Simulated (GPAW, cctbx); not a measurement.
# Structure factors of AlPt₃ by PBE, LDA and SCAN

AlPt₃, cubic, space group Pm3̄m (No. 221), a = 3.921 Å. The same cell was run with PBE, LDA and SCAN in GPAW, and the bars show how far three structure factors of the conventional cell lie from those by PBE. The cell and the atoms were relaxed with PBE first. Core electrons are frozen as in free atoms, for SCAN as in those by PBE.

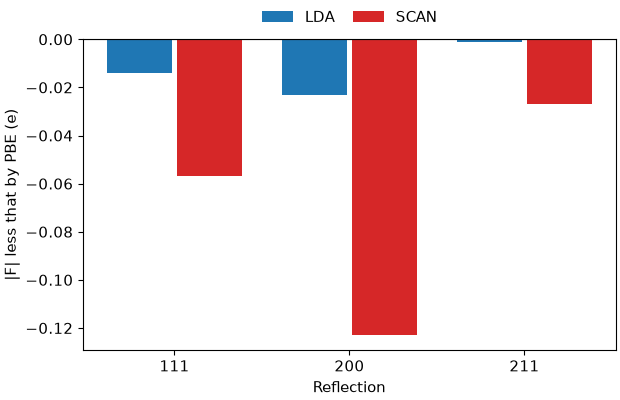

| functional | F(111) (e) | F(200) (e) | F(211) (e) |
| --- | --- | --- | --- |
| PBE | 201.956 | 193.533 | 49.851 |
| LDA | 201.942 | 193.510 | 49.850 |
| SCAN | 201.899 | 193.410 | 49.824 |

The largest difference is −0.123 e, by SCAN on 200. For comparison, bonding itself changes |F| of 200 by −0.525 e with PBE, so the choice of functional is a small correction to it.

Unless a measurement is named, the values are calculated.

Measured cost of the runs behind these results (AlPt3), on shared hosts:

| program | run | level | atoms | k-mesh | cutoff | hardware | runs | wall time |
| --- | --- | --- | --- | --- | --- | --- | --- | --- |
| GPAW | SCF and density | PBE | 4 | 6×6×6 | 450 eV | 4 MPI ranks of Arm Neoverse N1 | 1 | 14 s |
| cctbx | structure factors | – | – | – | – | 1 thread of Arm Neoverse N1 | 3 | 0.4 to 0.48 s each |
| GPAW | SCF and density | LDA | 4 | 6×6×6 | 450 eV | 4 MPI ranks of Arm Neoverse N1 | 1 | 15 s |
| GPAW | SCF and density | SCAN | 4 | 6×6×6 | 450 eV | 4 MPI ranks of Arm Neoverse N1 | 1 | 27 s |

Each time is that of one step. Some steps read the files of earlier runs, which need not all be listed here.
